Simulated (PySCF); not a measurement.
AlC (quartet)

| atom | x (Å) | y (Å) | z (Å) |
| --- | --- | --- | --- |
| Al | 0.0000 | 0.0000 | -0.6061 |
| C | 0.0000 | 0.0000 | 1.3629 |

The calculation used PBE0/def2-TZVP, non-relativistic Hamiltonian with scalar-relativistic core potentials where named, at a bond length of 1.969 Å in PySCF.

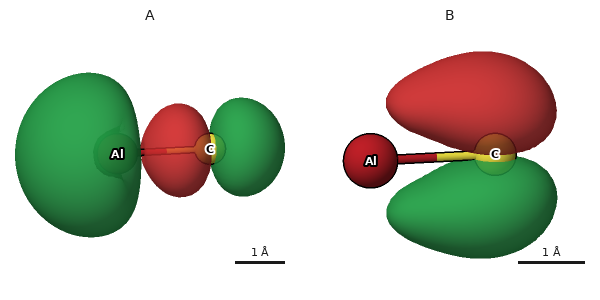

Figure 1. Two frontier α-spin orbitals, each drawn at the value that holds 80 % of its norm (green and red are the two phases), in no order; of a degenerate pair one member is drawn.

> Name the orbitals and rank them from lowest to highest energy.

Orbital B: π, occupied in this spin, −7.21 eV; mainly on C (85 %).
Orbital A: σ, occupied in this spin, −6.43 eV; shared between the atoms (Al 65 %, C 35 %).

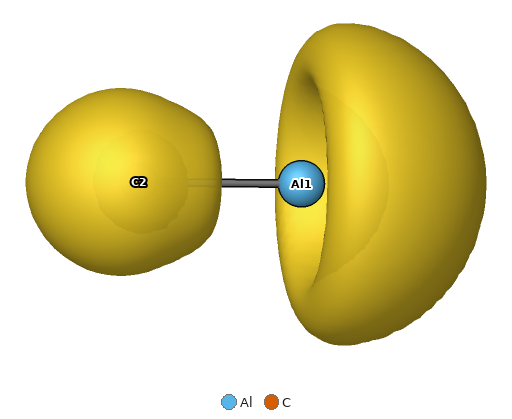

Figure 2. Isosurface of the electron localisation function at 0.8 (yellow), seen from one side. Only the valence region is drawn (cores and ρ < 0.01 e/Å³ removed).

> Where are the electrons localised?

The surface consists of one lobe on Al, pointing away from the bonds (non-bonding electrons) and one region wrapped around C (its valence shell). Profiles from the grid: C–Al (1.97 Å): the ELF peaks at about 0.90 in the valence shell of C, 0.7 Å from its nucleus, and is about 0.70 at the midpoint.

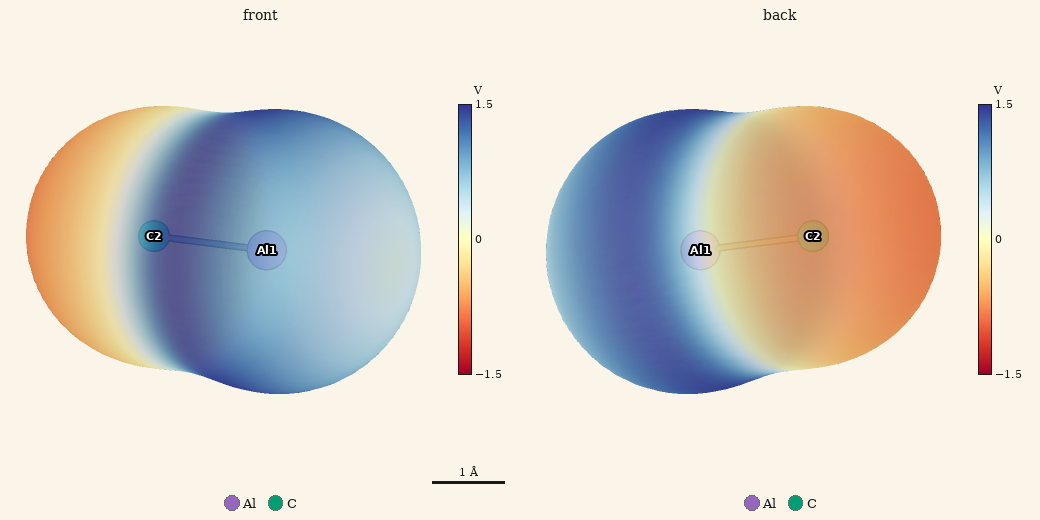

Figure 3. The molecular electrostatic potential painted on the density surface at 0.002 e/bohr³, seen from the front and from behind; the colour scale runs from red (negative) to blue (positive).

> Where is the surface potential most negative and most positive?

The most negative region (about −0.8 V) lies over C2, the most positive (about +1.4 V) over Al1.

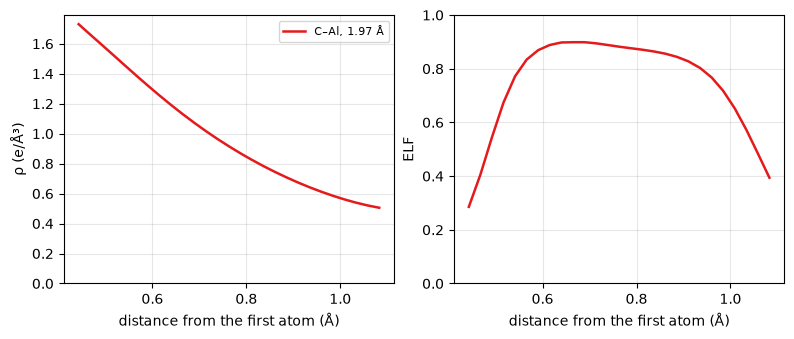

Figure 4. Total electron density and ELF along straight lines between neighbouring atoms. The curves leave out the atomic cores.

> What can be read from the curves?

C–Al (1.97 Å): the density is about 0.59 e/Å³ at the midpoint; the ELF peaks at about 0.90 in the valence shell of C, 0.7 Å from its nucleus, and is about 0.70 at the midpoint.
